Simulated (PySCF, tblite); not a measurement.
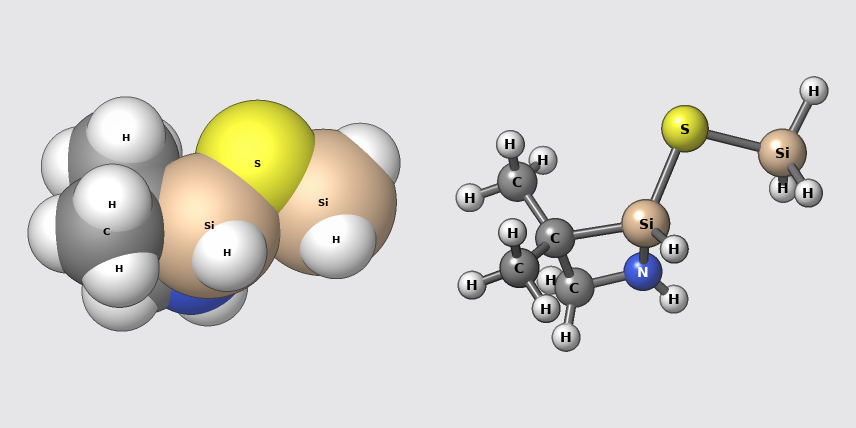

The same structure drawn twice, from different directions.

The computed structure is the end point of a GFN2-xTB optimisation. A GFN2-xTB frequency run at this geometry shows a minimum.

> Count the atoms of each element.

C4H13NSSi2, 21 atoms: 4 carbon, 13 hydrogen, 1 nitrogen, 1 sulfur and 2 silicon.

> What is its SMILES?

CC1(C)CN[Si@H]1S[SiH3]

> How many bonds of each kind are drawn?

8 C–H, 4 Si–H, 3 C–C, 2 S–Si, 1 C–N, 1 N–Si, 1 C–Si, 1 N–H.

> Which point group does it belong to?

C1.

> Describe its rings.

Independent rings (smallest set): 1 of 4 members.

More results for the same structure follow; atom numbers are the same in all pictures, views and colours differ.

NMR shielding

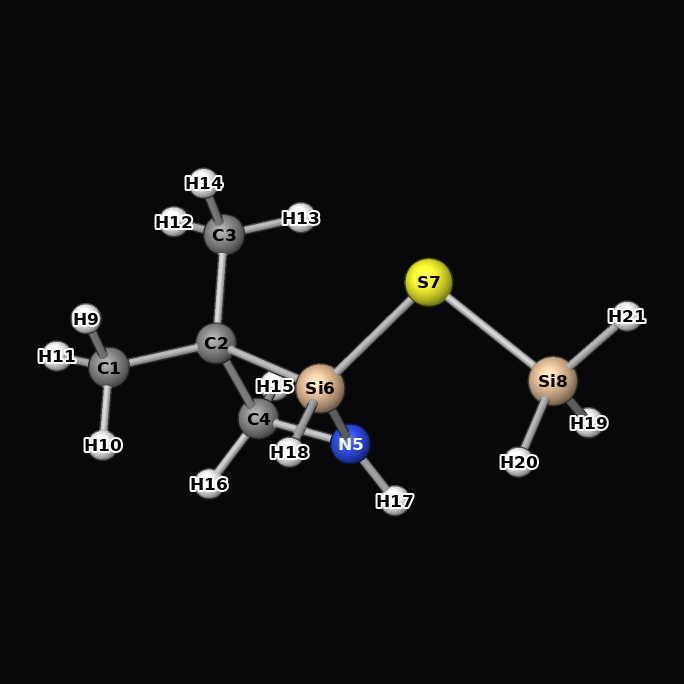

The questions are on isotropic NMR shieldings of the H atoms. A GFN2-xTB frequency run at this geometry shows a minimum. Method: GIAO PBE0/pcSseg-1 NMR shielding, non-relativistic, gas phase (PySCF 2.14.0).

List the isotropic NMR shieldings of the H atoms.

| atom | σ (ppm) |
| --- | --- |
| H9 | 30.56 |
| H10 | 30.18 |
| H11 | 30.55 |
| H12 | 30.56 |
| H13 | 29.60 |
| H14 | 30.45 |
| H15 | 28.41 |
| H16 | 28.24 |
| H17 | 30.97 |
| H18 | 25.69 |
| H19 | 27.17 |
| H20 | 27.09 |
| H21 | 26.99 |

Electronic properties

A GFN2-xTB frequency run at this geometry shows a minimum. Properties computed with PBE0/pcSseg-1, gas phase (PySCF 2.14.0).

> Give the LUMO energy (Kohn–Sham orbital) at this level.

−0.19 eV.

> Estimate the HOMO energy (Kohn–Sham orbital).

−6.74 eV.

> Give the dipole moment at this level.

1.98 D.

Ring current

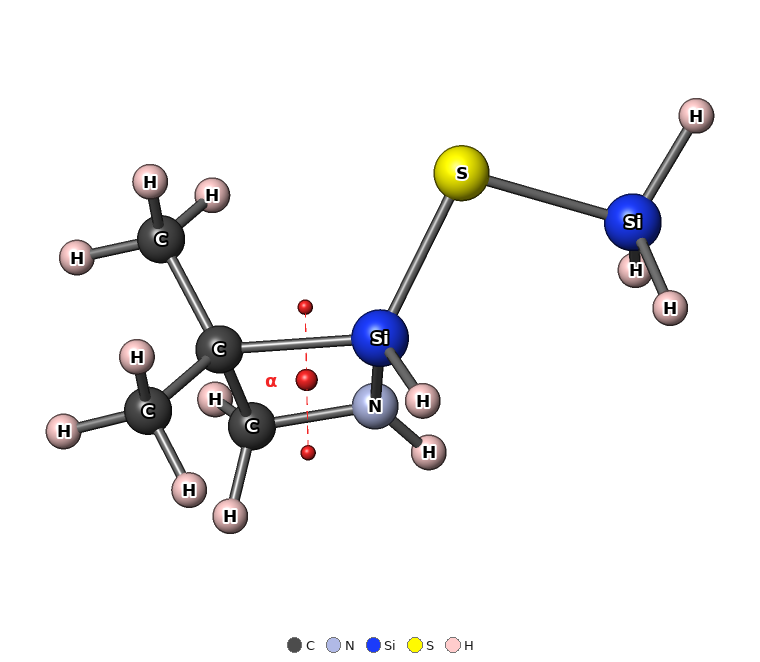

The small points mark where nucleus-independent chemical shifts (NICS) were computed: at the centre of each lettered ring and 1 Å above and below it. A GFN2-xTB frequency run at this geometry shows a minimum. Method: GIAO PBE0/pcSseg-1 NMR shielding, non-relativistic, gas phase (PySCF 2.14.0).

Give NICS(0), NICS(1) and the out-of-plane component NICS(1)zz for each ring (means of the two sides).

```
ring  members  NICS(0)  NICS(1)  NICS(1)zz
   α    C2NSi     −5.0     −1.0        1.8
```

Values in ppm.

Quadrupole coupling

A GFN2-xTB frequency run at this geometry shows a minimum. Electric field gradients from the ground-state density, PBE0/pcSseg-1 (PySCF 2.14.0), non-relativistic apart from any core potentials.

Give the largest field-gradient component, the quadrupole coupling constant and the asymmetry for 14N at N5 (Q = 20.44 mb), 33S at S7 (Q = −67.81 mb).

```
atom  V_zz (a.u.)  e²qQ/h (MHz)     η
  N5       −1.006         −4.83  0.39
  S7       −1.658          26.4  0.60
```

The geometry is semi-empirical. Around Si such bond lengths and angles can be off by a tenth of an ångström or more and by several degrees, and values that hang on the shape move with them.

Wall times with 21 atoms in the input: PBE0/pcSseg-1 NMR shielding in PySCF, 78 s, on one thread of Arm Neoverse N1. The hosts were shared with other jobs, which can slow a run.
